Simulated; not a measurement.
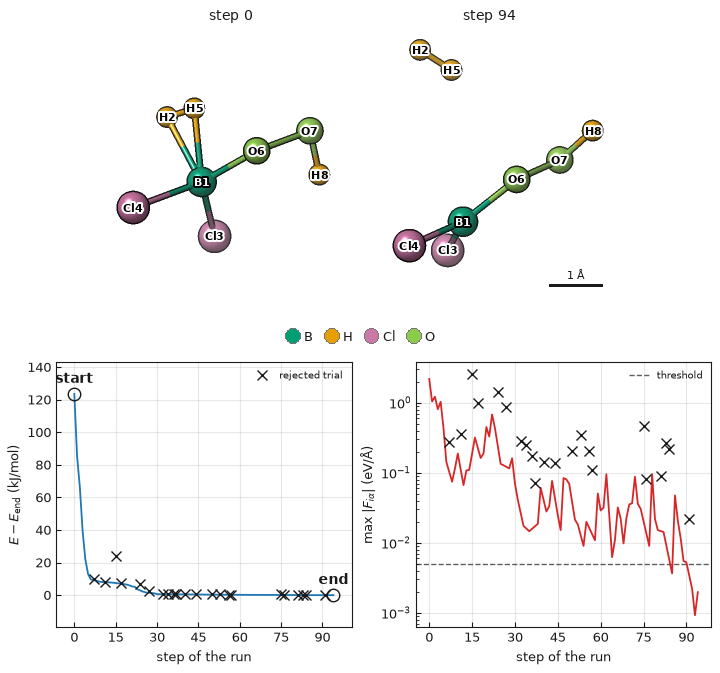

First and last geometry of a relaxation of BH$_{3}$O$_{2}$Cl$_{2}$ (started from a transition state, displaced along its imaginary mode), with the history of the run. Style: ball-and-stick. Shown at a tilt.

The calculation used an electronic-structure code, RKS PBE0-D4/def2-TZVP. (force threshold 0.005 eV/Å; at most 200 steps)

> What do the curves and the structures tell?

It converged. H2 moves most after the best rigid fit: 1.33 Å. By element the largest moves are H 1.33 Å, Cl 0.93 Å, B 0.80 Å, O 0.60 Å. Among the contacts that change: B1–H2 1.554 → 3.610 Å, B1–H5 1.431 → 3.258 Å, B1–Cl3 1.799 → 1.736 Å, B1–Cl4 1.795 → 1.745 Å. Bonds break: B1–H5 (1.43 → 3.26 Å). Among the angles between lasting bonds that change: Cl3–B1–Cl4 116.6° → 122.0°, Cl3–B1–O6 121.1° → 124.0°, B1–O6–O7 110.8° → 113.6°. Among other motions, groups turn about O6–O7 by about 125°. Over 72 accepted moves (94 points after the start) the energy falls by 123.5 kJ/mol. The largest force component goes from 2.2 to 0.002 eV/Å. The line search rejected the trial steps at points 7, 11, 15, 17, 24, 27, 32, 34 and more of the run, counted from 0. The forces were under the threshold at step 85 (counted from 0), but the run went on from there. The run took roughly 14 core-minutes on a shared host.
